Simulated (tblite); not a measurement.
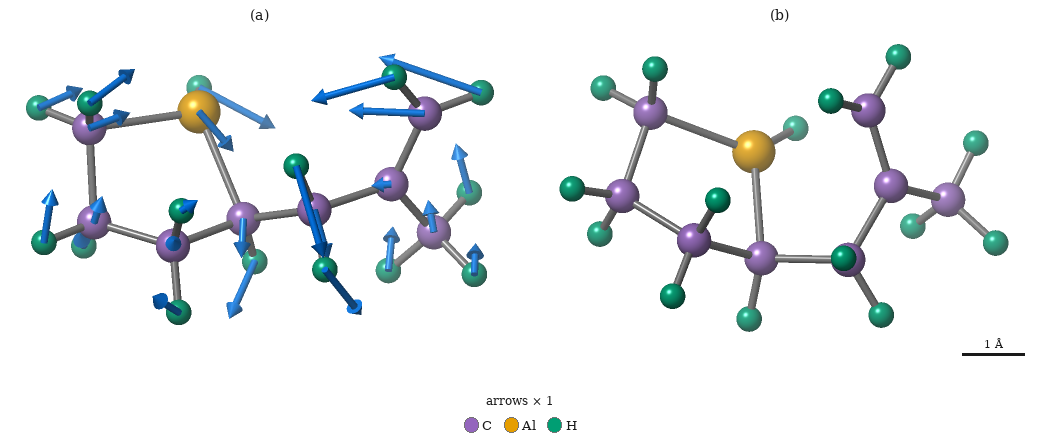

The structure of C8H15Al before (left) and after (right) a relaxation, at one scale. The blue arrows give the displacements, at their true length.

The picture is a ball-and-stick view, seen face on.

These are results of tblite 0.8.0, GFN2-xTB geometry optimisation, gas phase, not measurements. 

Question: Describe what moved and what it gained.

Answer: Over 209 geometry steps the energy falls by 29.0 kcal/mol. The largest move after the best rigid fit is that of an H atom, 1.78 Å. Largest moves by element: H 1.78 Å, C 1.25 Å, Al 0.91 Å. Among the contacts that change: Al–C 3.923 → 2.523 Å, Al–C 3.481 → 2.593 Å, Al–H 1.615 → 1.544 Å, C–C 1.492 → 1.561 Å. Among the angles between lasting bonds that change: C–Al–H 117.5° → 131.6°, Al–C–H 112.9° → 125.0°, H–C–H 115.5° → 105.5°. Groups turn about C–C by about 70°, C–C by about 45°, C–C by about 35°.

The GFN2-xTB geometry optimisation behind this (24 atoms in its input) took 3.6 s of wall time on one thread of Arm Neoverse N1, with a peak memory of 0.18 GiB. The host was shared with other jobs.
